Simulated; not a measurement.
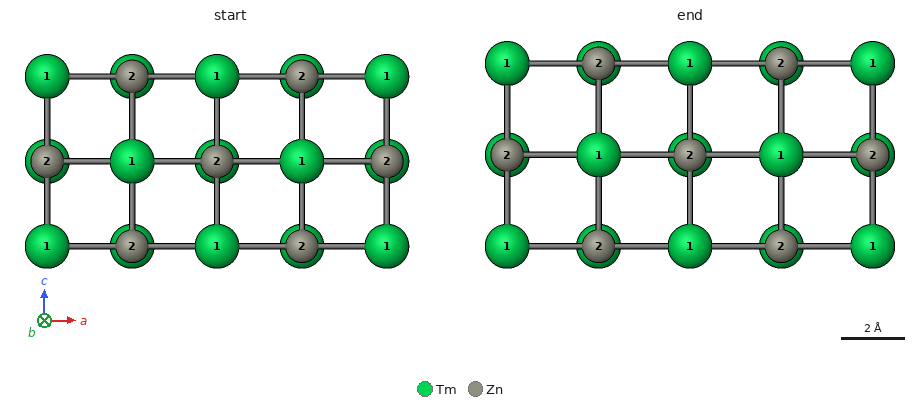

The structure of crystalline TmZn (a generated structure, set up in Fm-3m) (coarse preliminary run) before (left) and after (right) a relaxation, at one scale.

Style: ball-and-stick. Shown: the conventional cell (4 times the calculation's cell), repeated 2 × 1 × 1 with one cell outlined, along the b axis. Lengths and directions refer to the drawn axes.

Level of theory: DFT PBE, scalar-relativistic, plane waves, PAW; 4f electrons in the core of a trivalent norm-conserving potential.

The input:
```yaml
crystal:
  lattice:
    - [0.0, 2.69961213, 2.69961213]
    - [2.69961213, 0.0, 2.69961213]
    - [2.69961213, 2.69961213, 0.0]
  atoms:
    - { symbol: Tm, position: [0.0, 0.0, 0.0] }
    - { symbol: Zn, position: [0.5, 0.5, 0.5] }
basis:
  ecutwfc: 690
kpoints:
  mp_grid: { grid: [6, 6, 6] }
hamiltonian:
  xc: pbe
  pseudopotentials:
    kind: paw
    paw: { Tm: "pseudopotentials/pbe/nc/lanthanide_3plus/Tm.nc.paw" }
scf:
  occupations: { method: gaussian, width: 0.1 }
  lower_state_search: "off"
output:
  forces: true
  stress: true
  eigenvalues: true
relax:
  adjacent_minimum: "off"
  f_tol: 0.04
  max_steps: 70
  cell: { stress_tol: 0.4 }
```

Run as
```bash
dft run input.yaml --threads 1 --pin off --max-ram 2560MiB --backend cpu --events-out ev --progress --plain --runs-dir out
```

> Describe what moved and what it gained.

The atoms keep their places relative to the cell (all moves are under 0.005 Å). Cell: a = b = c 5.399 → 5.811 Å (+7.6 %). Volume +24.7 %. Near-neighbour distances that change, for instance: Tm1–Zn2 2.700 → 2.906 Å. The space group stays Fm-3m (No. 225). The energy falls by 0.502 eV per cell of the calculation in 4 accepted moves (6 points after the start). All forces vanish by symmetry, so only the cell relaxes. Pressure: 19.75 GPa at the start and 0.11 GPa at the end. At 2 points the geometry stayed and the basis and grid were re-selected for the new cell (energy shift of 35.7 meV per cell of the calculation at most each time). The run took 31 s on 1 thread of Intel(R) Xeon(R) Processor @ 2.50GHz (Skylake/Cascade Lake), on a shared host, peak memory 0.36 GiB.
